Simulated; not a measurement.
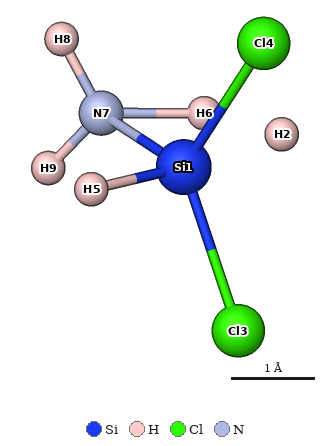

The input geometry (ball-and-stick view, seen at a tilt; atoms are numbered from 1 in the order of the input). Bond lengths as drawn: Cl–Si 2.09 Å, H–N 1.02 to 1.28 Å, H–Si 1.49 Å and N–Si 1.89 Å.

## Run report: SiNH5Cl2, molecular dynamics (part 1 of 5)

- system: SiNH5Cl2
- method: RKS B3LYP-D4/def2-SVP

It belongs to a series of runs on one base structure; here: dynamics from the highest image of the converged band. Figures and captions count atoms from 1; the log counts them from 0 in places.

The input
```yaml
crystal:
  periodic: [false, false, false]
  atoms:
    - { symbol: Si, position_ang: [-0.527848, -0.536812, -0.076792] }
    - { symbol: H, position_ang: [1.154441, -0.972153, 0.429026] }
    - { symbol: Cl, position_ang: [-0.149048, -1.704432, -1.772736] }
    - { symbol: Cl, position_ang: [-1.111574, -1.26037, 1.798584] }
    - { symbol: H, position_ang: [-1.848113, 0.009753, -0.501938] }
    - { symbol: H, position_ang: [1.228015, 0.092662, 0.3126] }
    - { symbol: "N", position_ang: [0.465149, 1.069885, -0.006775] }
    - { symbol: H, position_ang: [0.186765, 1.741893, 0.713689] }
    - { symbol: H, position_ang: [0.602215, 1.559673, -0.895455] }
basis:
  gaussian: { orbitals: def2-SVP }
hamiltonian:
  xc: b3lyp
  dispersion: d4
md:
  timestep: 0.5
  n_steps: 200
  ensemble: nve
  temperature: 300.0
  initial_velocities: maxwell_boltzmann
  seed: 10312
```

Run on 2 threads of AMD EPYC (Zen 5), 16 GiB of memory available, shared host.

Launched with:
```bash
dft run input.yaml --threads 2 --pin off --max-ram 3072MiB --backend cpu --events-out ev --progress --plain --runs-dir out
```

Output
```
Engine: dft, x86_64-unknown-linux-gnu
Functional definition: B3LYP
  parameter a0 = 0.2
  parameter ax = 0.72
  parameter ac = 0.81
  exchange = (1 - a0 - ax)*slater_x + ax*b88_x + a0*exact_x
  correlation = (1 - ac)*vwn_rpa_c + ac*lyp_c
953 factors; integrals over basis functions are off by at most 4.1e-4 eV
mean field evaluation 1: about -34480.3705 eV, gradient 4.8e1 eV
mean field evaluation 2: about -34473.4795 eV, gradient 7.1e1 eV
mean field evaluation 4: about -34484.8551 eV, gradient 1.8e0 eV
mean field evaluation 8: about -34484.8704 eV, gradient 1.5e-1 eV
mean field evaluation 16: about -34484.8704 eV, gradient 2.3e-5 eV
mean field -34484.87044624 eV, -1267.2956142145 hartree, gradient 2.3e-5 eV, S^2 0.000000; 0 other end points of the search recorded, 0 dependent functions left out
the calculation of the forces begins
reference -34484.87068566 eV, -1267.2956230133 hartree; 30, 30 occupied and 63, 63 virtual orbitals, 953 factors
md step     0: t =     0.00 fs  T =   300.0 K  F+E_penalty+E_count = -34485.24733025 eV  E_kin = 0.271446 eV  conserved = -34484.97588425 eV  (26 SCF iters)
these checks for a lower state are left out or cut short: starts, cluster_reference, orbital_swaps, neighbouring_geometries, increment
953 factors; integrals over basis functions are off by at most 3.9e-4 eV
mean field -34484.86833171 eV, -1267.2955365070 hartree, gradient 5.0e-5 eV, S^2 0.000000; 0 other end points of the search recorded, 0 dependent functions left out
the calculation of the forces begins
reference -34484.86857083 eV, -1267.2955452945 hartree; 30, 30 occupied and 63, 63 virtual orbitals, 953 factors
md step     1: t =     0.50 fs  T =   297.0 K  F+E_penalty+E_count = -34485.24456936 eV  E_kin = 0.268696 eV  conserved = -34484.97587362 eV  (27 SCF iters, 3 dispersion substeps)
[... from here on the SCF iterations and repeated set-up lines of each step are left out, up to the last step ...]
md step     2: t =     1.00 fs  T =   288.2 K  F+E_penalty+E_count = -34485.23659486 eV  E_kin = 0.260769 eV  conserved = -34484.97582559 eV  (26 SCF iters, 3 dispersion substeps)
md step     3: t =     1.50 fs  T =   274.6 K  F+E_penalty+E_count = -34485.22419631 eV  E_kin = 0.248450 eV  conserved = -34484.97574622 eV  (26 SCF iters, 3 dispersion substeps)
md step     4: t =     2.00 fs  T =   257.5 K  F+E_penalty+E_count = -34485.20864872 eV  E_kin = 0.233001 eV  conserved = -34484.97564762 eV  (27 SCF iters, 3 dispersion substeps)
md step     5: t =     2.50 fs  T =   238.7 K  F+E_penalty+E_count = -34485.19152434 eV  E_kin = 0.215980 eV  conserved = -34484.97554473 eV  (24 SCF iters, 3 dispersion substeps)
md step     6: t =     3.00 fs  T =   219.9 K  F+E_penalty+E_count = -34485.17445811 eV  E_kin = 0.199006 eV  conserved = -34484.97545166 eV  (25 SCF iters, 3 dispersion substeps)
md step     7: t =     3.50 fs  T =   202.9 K  F+E_penalty+E_count = -34485.15892263 eV  E_kin = 0.183543 eV  conserved = -34484.97537935 eV  (25 SCF iters, 3 dispersion substeps)
md step     8: t =     4.00 fs  T =   188.7 K  F+E_penalty+E_count = -34485.14606206 eV  E_kin = 0.170730 eV  conserved = -34484.97533159 eV  (25 SCF iters, 3 dispersion substeps)
md step     9: t =     4.50 fs  T =   178.3 K  F+E_penalty+E_count = -34485.13662642 eV  E_kin = 0.161320 eV  conserved = -34484.97530646 eV  (24 SCF iters, 3 dispersion substeps)
md step    10: t =     5.00 fs  T =   172.1 K  F+E_penalty+E_count = -34485.13100427 eV  E_kin = 0.155707 eV  conserved = -34484.97529708 eV  (24 SCF iters, 3 dispersion substeps)
md step    11: t =     5.50 fs  T =   170.2 K  F+E_penalty+E_count = -34485.12932839 eV  E_kin = 0.154034 eV  conserved = -34484.97529453 eV  (26 SCF iters, 3 dispersion substeps)
md step    12: t =     6.00 fs  T =   172.8 K  F+E_penalty+E_count = -34485.13160342 eV  E_kin = 0.156310 eV  conserved = -34484.97529340 eV  (25 SCF iters, 3 dispersion substeps)
md step    13: t =     6.50 fs  T =   179.6 K  F+E_penalty+E_count = -34485.13779316 eV  E_kin = 0.162500 eV  conserved = -34484.97529277 eV  (26 SCF iters, 3 dispersion substeps)
md step    14: t =     7.00 fs  T =   190.7 K  F+E_penalty+E_count = -34485.14783594 eV  E_kin = 0.172538 eV  conserved = -34484.97529786 eV  (26 SCF iters, 3 dispersion substeps)
md step    15: t =     7.50 fs  T =   205.9 K  F+E_penalty+E_count = -34485.16159332 eV  E_kin = 0.186276 eV  conserved = -34484.97531769 eV  (26 SCF iters, 3 dispersion substeps)
md step    16: t =     8.00 fs  T =   224.9 K  F+E_penalty+E_count = -34485.17881079 eV  E_kin = 0.203450 eV  conserved = -34484.97536113 eV  (26 SCF iters, 3 dispersion substeps)
md step    17: t =     8.50 fs  T =   247.2 K  F+E_penalty+E_count = -34485.19915449 eV  E_kin = 0.223716 eV  conserved = -34484.97543876 eV  (26 SCF iters, 3 dispersion substeps)
md step    18: t =     9.00 fs  T =   272.5 K  F+E_penalty+E_count = -34485.22208078 eV  E_kin = 0.246520 eV  conserved = -34484.97556065 eV  (26 SCF iters, 3 dispersion substeps)
md step    19: t =     9.50 fs  T =   299.1 K  F+E_penalty+E_count = -34485.24638229 eV  E_kin = 0.270663 eV  conserved = -34484.97571922 eV  (25 SCF iters, 3 dispersion substeps)
md step    20: t =    10.00 fs  T =   325.4 K  F+E_penalty+E_count = -34485.27029305 eV  E_kin = 0.294438 eV  conserved = -34484.97585539 eV  (27 SCF iters, 3 dispersion substeps)
md step    21: t =    10.50 fs  T =   350.2 K  F+E_penalty+E_count = -34485.29270523 eV  E_kin = 0.316846 eV  conserved = -34484.97585882 eV  (26 SCF iters, 3 dispersion substeps)
md step    22: t =    11.00 fs  T =   374.9 K  F+E_penalty+E_count = -34485.31486625 eV  E_kin = 0.339251 eV  conserved = -34484.97561559 eV  (26 SCF iters, 3 dispersion substeps)
md step    23: t =    11.50 fs  T =   405.2 K  F+E_penalty+E_count = -34485.34173859 eV  E_kin = 0.366596 eV  conserved = -34484.97514281 eV  (26 SCF iters, 3 dispersion substeps)
md step    24: t =    12.00 fs  T =   449.3 K  F+E_penalty+E_count = -34485.38126907 eV  E_kin = 0.406552 eV  conserved = -34484.97471711 eV  (26 SCF iters, 3 dispersion substeps)
md step    25: t =    12.50 fs  T =   514.3 K  F+E_penalty+E_count = -34485.44005076 eV  E_kin = 0.465311 eV  conserved = -34484.97474007 eV  (26 SCF iters, 3 dispersion substeps)
md step    26: t =    13.00 fs  T =   599.3 K  F+E_penalty+E_count = -34485.51758047 eV  E_kin = 0.542248 eV  conserved = -34484.97533219 eV  (25 SCF iters, 3 dispersion substeps)
md step    27: t =    13.50 fs  T =   694.7 K  F+E_penalty+E_count = -34485.60474953 eV  E_kin = 0.628606 eV  conserved = -34484.97614403 eV  (26 SCF iters, 3 dispersion substeps)
md step    28: t =    14.00 fs  T =   787.2 K  F+E_penalty+E_count = -34485.68898458 eV  E_kin = 0.712293 eV  conserved = -34484.97669133 eV  (26 SCF iters, 3 dispersion substeps)
md step    29: t =    14.50 fs  T =   867.3 K  F+E_penalty+E_count = -34485.76150088 eV  E_kin = 0.784747 eV  conserved = -34484.97675367 eV  (26 SCF iters, 3 dispersion substeps)
md step    30: t =    15.00 fs  T =   933.4 K  F+E_penalty+E_count = -34485.82099977 eV  E_kin = 0.844573 eV  conserved = -34484.97642634 eV  (26 SCF iters, 3 dispersion substeps)
md step    31: t =    15.50 fs  T =   990.9 K  F+E_penalty+E_count = -34485.87254504 eV  E_kin = 0.896582 eV  conserved = -34484.97596281 eV  (26 SCF iters, 3 dispersion substeps)
md step    32: t =    16.00 fs  T =  1047.3 K  F+E_penalty+E_count = -34485.92325126 eV  E_kin = 0.947654 eV  conserved = -34484.97559772 eV  (27 SCF iters, 3 dispersion substeps)
md step    33: t =    16.50 fs  T =  1108.0 K  F+E_penalty+E_count = -34485.97795752 eV  E_kin = 1.002555 eV  conserved = -34484.97540251 eV  (26 SCF iters, 3 dispersion substeps)
md step    34: t =    17.00 fs  T =  1175.1 K  F+E_penalty+E_count = -34486.03866441 eV  E_kin = 1.063288 eV  conserved = -34484.97537645 eV  (25 SCF iters, 3 dispersion substeps)
md step    35: t =    17.50 fs  T =  1249.0 K  F+E_penalty+E_count = -34486.10571585 eV  E_kin = 1.130139 eV  conserved = -34484.97557710 eV  (25 SCF iters, 3 dispersion substeps)
md step    36: t =    18.00 fs  T =  1327.1 K  F+E_penalty+E_count = -34486.17687866 eV  E_kin = 1.200774 eV  conserved = -34484.97610512 eV  (26 SCF iters, 3 dispersion substeps)
md step    37: t =    18.50 fs  T =  1401.3 K  F+E_penalty+E_count = -34486.24475499 eV  E_kin = 1.267882 eV  conserved = -34484.97687348 eV  (25 SCF iters, 3 dispersion substeps)
md step    38: t =    19.00 fs  T =  1459.5 K  F+E_penalty+E_count = -34486.29807428 eV  E_kin = 1.320629 eV  conserved = -34484.97744485 eV  (26 SCF iters, 3 dispersion substeps)
md step    39: t =    19.50 fs  T =  1494.2 K  F+E_penalty+E_count = -34486.32922014 eV  E_kin = 1.351990 eV  conserved = -34484.97722996 eV  (26 SCF iters, 3 dispersion substeps)
md step    40: t =    20.00 fs  T =  1510.7 K  F+E_penalty+E_count = -34486.34295839 eV  E_kin = 1.366880 eV  conserved = -34484.97607839 eV  (25 SCF iters, 3 dispersion substeps)
md step    41: t =    20.50 fs  T =  1528.0 K  F+E_penalty+E_count = -34486.35743437 eV  E_kin = 1.382550 eV  conserved = -34484.97488412 eV  (27 SCF iters, 3 dispersion substeps)
md step    42: t =    21.00 fs  T =  1564.4 K  F+E_penalty+E_count = -34486.39037785 eV  E_kin = 1.415456 eV  conserved = -34484.97492153 eV  (25 SCF iters, 3 dispersion substeps)
md step    43: t =    21.50 fs  T =  1619.1 K  F+E_penalty+E_count = -34486.44115657 eV  E_kin = 1.464992 eV  conserved = -34484.97616445 eV  (26 SCF iters, 3 dispersion substeps)
md step    44: t =    22.00 fs  T =  1673.1 K  F+E_penalty+E_count = -34486.49119560 eV  E_kin = 1.513878 eV  conserved = -34484.97731742 eV  (26 SCF iters, 3 dispersion substeps)
md step    45: t =    22.50 fs  T =  1707.4 K  F+E_penalty+E_count = -34486.52234620 eV  E_kin = 1.544848 eV  conserved = -34484.97749859 eV  (26 SCF iters, 3 dispersion substeps)
md step    46: t =    23.00 fs  T =  1717.2 K  F+E_penalty+E_count = -34486.53057799 eV  E_kin = 1.553716 eV  conserved = -34484.97686151 eV  (26 SCF iters, 3 dispersion substeps)
md step    47: t =    23.50 fs  T =  1711.8 K  F+E_penalty+E_count = -34486.52482608 eV  E_kin = 1.548832 eV  conserved = -34484.97599362 eV  (26 SCF iters, 3 dispersion substeps)
md step    48: t =    24.00 fs  T =  1705.1 K  F+E_penalty+E_count = -34486.51813653 eV  E_kin = 1.542796 eV  conserved = -34484.97534015 eV  (26 SCF iters, 3 dispersion substeps)
md step    49: t =    24.50 fs  T =  1707.6 K  F+E_penalty+E_count = -34486.52006775 eV  E_kin = 1.545043 eV  conserved = -34484.97502461 eV  (26 SCF iters, 3 dispersion substeps)
md step    50: t =    25.00 fs  T =  1724.0 K  F+E_penalty+E_count = -34486.53493161 eV  E_kin = 1.559911 eV  conserved = -34484.97502067 eV  (25 SCF iters, 3 dispersion substeps)
md step    51: t =    25.50 fs  T =  1754.6 K  F+E_penalty+E_count = -34486.56295538 eV  E_kin = 1.587598 eV  conserved = -34484.97535731 eV  (26 SCF iters, 3 dispersion substeps)
md step    52: t =    26.00 fs  T =  1794.3 K  F+E_penalty+E_count = -34486.59953856 eV  E_kin = 1.623487 eV  conserved = -34484.97605144 eV  (26 SCF iters, 3 dispersion substeps)
md step    53: t =    26.50 fs  T =  1831.7 K  F+E_penalty+E_count = -34486.63425554 eV  E_kin = 1.657394 eV  conserved = -34484.97686198 eV  (25 SCF iters, 3 dispersion substeps)
md step    54: t =    27.00 fs  T =  1854.2 K  F+E_penalty+E_count = -34486.65496232 eV  E_kin = 1.677716 eV  conserved = -34484.97724585 eV  (30 SCF iters, 3 dispersion substeps)
md step    55: t =    27.50 fs  T =  1856.8 K  F+E_penalty+E_count = -34486.65678624 eV  E_kin = 1.680115 eV  conserved = -34484.97667159 eV  (30 SCF iters, 3 dispersion substeps)
md step    56: t =    28.00 fs  T =  1850.4 K  F+E_penalty+E_count = -34486.64956976 eV  E_kin = 1.674257 eV  conserved = -34484.97531306 eV  (30 SCF iters, 3 dispersion substeps)
md step    57: t =    28.50 fs  T =  1856.3 K  F+E_penalty+E_count = -34486.65402628 eV  E_kin = 1.679633 eV  conserved = -34484.97439374 eV  (30 SCF iters, 3 dispersion substeps)
md step    58: t =    29.00 fs  T =  1888.5 K  F+E_penalty+E_count = -34486.68368022 eV  E_kin = 1.708741 eV  conserved = -34484.97493969 eV  (31 SCF iters, 3 dispersion substeps)
md step    59: t =    29.50 fs  T =  1938.7 K  F+E_penalty+E_count = -34486.73054359 eV  E_kin = 1.754192 eV  conserved = -34484.97635167 eV  (30 SCF iters, 3 dispersion substeps)
md step    60: t =    30.00 fs  T =  1985.1 K  F+E_penalty+E_count = -34486.77341771 eV  E_kin = 1.796159 eV  conserved = -34484.97725829 eV  (30 SCF iters, 3 dispersion substeps)
md step    61: t =    30.50 fs  T =  2012.0 K  F+E_penalty+E_count = -34486.79764057 eV  E_kin = 1.820510 eV  conserved = -34484.97713028 eV  (26 SCF iters, 3 dispersion substeps)
md step    62: t =    31.00 fs  T =  2019.9 K  F+E_penalty+E_count = -34486.80395842 eV  E_kin = 1.827602 eV  conserved = -34484.97635672 eV  (30 SCF iters, 3 dispersion substeps)
md step    63: t =    31.50 fs  T =  2020.4 K  F+E_penalty+E_count = -34486.80359983 eV  E_kin = 1.828074 eV  conserved = -34484.97552562 eV  (30 SCF iters, 3 dispersion substeps)
md step    64: t =    32.00 fs  T =  2027.1 K  F+E_penalty+E_count = -34486.80910901 eV  E_kin = 1.834120 eV  conserved = -34484.97498867 eV  (30 SCF iters, 3 dispersion substeps)
md step    65: t =    32.50 fs  T =  2048.6 K  F+E_penalty+E_count = -34486.82842918 eV  E_kin = 1.853599 eV  conserved = -34484.97483043 eV  (30 SCF iters, 3 dispersion substeps)
md step    66: t =    33.00 fs  T =  2087.5 K  F+E_penalty+E_count = -34486.86384232 eV  E_kin = 1.888782 eV  conserved = -34484.97506079 eV  (30 SCF iters, 3 dispersion substeps)
md step    67: t =    33.50 fs  T =  2140.0 K  F+E_penalty+E_count = -34486.91204204 eV  E_kin = 1.936355 eV  conserved = -34484.97568718 eV  (30 SCF iters, 3 dispersion substeps)
md step    68: t =    34.00 fs  T =  2196.0 K  F+E_penalty+E_count = -34486.96358068 eV  E_kin = 1.987003 eV  conserved = -34484.97657741 eV  (30 SCF iters, 3 dispersion substeps)
md step    69: t =    34.50 fs  T =  2240.9 K  F+E_penalty+E_count = -34487.00489139 eV  E_kin = 2.027578 eV  conserved = -34484.97731335 eV  (30 SCF iters, 3 dispersion substeps)
md step    70: t =    35.00 fs  T =  2263.5 K  F+E_penalty+E_count = -34487.02538293 eV  E_kin = 2.048087 eV  conserved = -34484.97729577 eV  (30 SCF iters, 3 dispersion substeps)
md step    71: t =    35.50 fs  T =  2265.9 K  F+E_penalty+E_count = -34487.02652207 eV  E_kin = 2.050265 eV  conserved = -34484.97625673 eV  (30 SCF iters, 3 dispersion substeps)
md step    72: t =    36.00 fs  T =  2265.4 K  F+E_penalty+E_count = -34487.02475341 eV  E_kin = 2.049811 eV  conserved = -34484.97494233 eV  (30 SCF iters, 3 dispersion substeps)
md step    73: t =    36.50 fs  T =  2282.2 K  F+E_penalty+E_count = -34487.03966096 eV  E_kin = 2.064940 eV  conserved = -34484.97472107 eV  (30 SCF iters, 3 dispersion substeps)
md step    74: t =    37.00 fs  T =  2319.4 K  F+E_penalty+E_count = -34487.07450662 eV  E_kin = 2.098643 eV  conserved = -34484.97586390 eV  (25 SCF iters, 3 dispersion substeps)
md step    75: t =    37.50 fs  T =  2360.0 K  F+E_penalty+E_count = -34487.11250018 eV  E_kin = 2.135350 eV  conserved = -34484.97714987 eV  (30 SCF iters, 3 dispersion substeps)
md step    76: t =    38.00 fs  T =  2383.2 K  F+E_penalty+E_count = -34487.13391681 eV  E_kin = 2.156407 eV  conserved = -34484.97751021 eV  (30 SCF iters, 3 dispersion substeps)
md step    77: t =    38.50 fs  T =  2381.9 K  F+E_penalty+E_count = -34487.13217395 eV  E_kin = 2.155219 eV  conserved = -34484.97695537 eV  (30 SCF iters, 3 dispersion substeps)
md step    78: t =    39.00 fs  T =  2363.8 K  F+E_penalty+E_count = -34487.11485338 eV  E_kin = 2.138799 eV  conserved = -34484.97605394 eV  (30 SCF iters, 3 dispersion substeps)
md step    79: t =    39.50 fs  T =  2343.3 K  F+E_penalty+E_count = -34487.09553524 eV  E_kin = 2.120236 eV  conserved = -34484.97529956 eV  (26 SCF iters, 3 dispersion substeps)
md step    80: t =    40.00 fs  T =  2332.9 K  F+E_penalty+E_count = -34487.08581649 eV  E_kin = 2.110897 eV  conserved = -34484.97491924 eV  (30 SCF iters, 3 dispersion substeps)
md step    81: t =    40.50 fs  T =  2339.2 K  F+E_penalty+E_count = -34487.09153854 eV  E_kin = 2.116573 eV  conserved = -34484.97496546 eV  (30 SCF iters, 3 dispersion substeps)
md step    82: t =    41.00 fs  T =  2361.4 K  F+E_penalty+E_count = -34487.11205751 eV  E_kin = 2.136619 eV  conserved = -34484.97543873 eV  (30 SCF iters, 3 dispersion substeps)
md step    83: t =    41.50 fs  T =  2391.5 K  F+E_penalty+E_count = -34487.14014343 eV  E_kin = 2.163892 eV  conserved = -34484.97625114 eV  (30 SCF iters, 3 dispersion substeps)
md step    84: t =    42.00 fs  T =  2416.2 K  F+E_penalty+E_count = -34487.16332238 eV  E_kin = 2.186232 eV  conserved = -34484.97709014 eV  (30 SCF iters, 3 dispersion substeps)
md step    85: t =    42.50 fs  T =  2422.3 K  F+E_penalty+E_count = -34487.16917194 eV  E_kin = 2.191772 eV  conserved = -34484.97739966 eV  (30 SCF iters, 3 dispersion substeps)
md step    86: t =    43.00 fs  T =  2406.4 K  F+E_penalty+E_count = -34487.15404695 eV  E_kin = 2.177343 eV  conserved = -34484.97670393 eV  (30 SCF iters, 3 dispersion substeps)
md step    87: t =    43.50 fs  T =  2380.7 K  F+E_penalty+E_count = -34487.12944954 eV  E_kin = 2.154127 eV  conserved = -34484.97532263 eV  (30 SCF iters, 3 dispersion substeps)
md step    88: t =    44.00 fs  T =  2366.9 K  F+E_penalty+E_count = -34487.11618490 eV  E_kin = 2.141629 eV  conserved = -34484.97455583 eV  (30 SCF iters, 3 dispersion substeps)
md step    89: t =    44.50 fs  T =  2376.3 K  F+E_penalty+E_count = -34487.12543545 eV  E_kin = 2.150162 eV  conserved = -34484.97527376 eV  (30 SCF iters, 3 dispersion substeps)
md step    90: t =    45.00 fs  T =  2398.3 K  F+E_penalty+E_count = -34487.14670309 eV  E_kin = 2.170019 eV  conserved = -34484.97668448 eV  (30 SCF iters, 3 dispersion substeps)
md step    91: t =    45.50 fs  T =  2410.8 K  F+E_penalty+E_count = -34487.15878995 eV  E_kin = 2.181339 eV  conserved = -34484.97745061 eV  (30 SCF iters, 3 dispersion substeps)
md step    92: t =    46.00 fs  T =  2400.5 K  F+E_penalty+E_count = -34487.14919354 eV  E_kin = 2.172017 eV  conserved = -34484.97717662 eV  (30 SCF iters, 3 dispersion substeps)
md step    93: t =    46.50 fs  T =  2370.3 K  F+E_penalty+E_count = -34487.12102764 eV  E_kin = 2.144717 eV  conserved = -34484.97631023 eV  (30 SCF iters, 3 dispersion substeps)
md step    94: t =    47.00 fs  T =  2333.8 K  F+E_penalty+E_count = -34487.08712167 eV  E_kin = 2.111699 eV  conserved = -34484.97542306 eV  (30 SCF iters, 3 dispersion substeps)
md step    95: t =    47.50 fs  T =  2305.8 K  F+E_penalty+E_count = -34487.06118903 eV  E_kin = 2.086330 eV  conserved = -34484.97485904 eV  (30 SCF iters, 3 dispersion substeps)
md step    96: t =    48.00 fs  T =  2295.9 K  F+E_penalty+E_count = -34487.05208261 eV  E_kin = 2.077340 eV  conserved = -34484.97474306 eV  (30 SCF iters, 3 dispersion substeps)
md step    97: t =    48.50 fs  T =  2306.1 K  F+E_penalty+E_count = -34487.06170891 eV  E_kin = 2.086611 eV  conserved = -34484.97509752 eV  (27 SCF iters, 3 dispersion substeps)
md step    98: t =    49.00 fs  T =  2330.6 K  F+E_penalty+E_count = -34487.08465768 eV  E_kin = 2.108794 eV  conserved = -34484.97586343 eV  (26 SCF iters, 3 dispersion substeps)
md step    99: t =    49.50 fs  T =  2356.6 K  F+E_penalty+E_count = -34487.10914128 eV  E_kin = 2.132337 eV  conserved = -34484.97680387 eV  (25 SCF iters, 3 dispersion substeps)
md step   100: t =    50.00 fs  T =  2369.2 K  F+E_penalty+E_count = -34487.12107473 eV  E_kin = 2.143659 eV  conserved = -34484.97741579 eV  (26 SCF iters, 3 dispersion substeps)
md step   101: t =    50.50 fs  T =  2359.6 K  F+E_penalty+E_count = -34487.11209507 eV  E_kin = 2.134981 eV  conserved = -34484.97711398 eV  (25 SCF iters, 3 dispersion substeps)
md step   102: t =    51.00 fs  T =  2334.2 K  F+E_penalty+E_count = -34487.08786048 eV  E_kin = 2.111987 eV  conserved = -34484.97587326 eV  (26 SCF iters, 3 dispersion substeps)
md step   103: t =    51.50 fs  T =  2312.7 K  F+E_penalty+E_count = -34487.06735030 eV  E_kin = 2.092610 eV  conserved = -34484.97474061 eV  (26 SCF iters, 3 dispersion substeps)
md step   104: t =    52.00 fs  T =  2312.2 K  F+E_penalty+E_count = -34487.06709939 eV  E_kin = 2.092149 eV  conserved = -34484.97495022 eV  (25 SCF iters, 3 dispersion substeps)
```

Run time: the B3LYP-D4/def2-SVP dynamics run behind this (9 atoms in its input) needed 2.3 min on 2 threads of AMD EPYC 9R45 (Zen 5). The machine was shared, and the program was a development build.
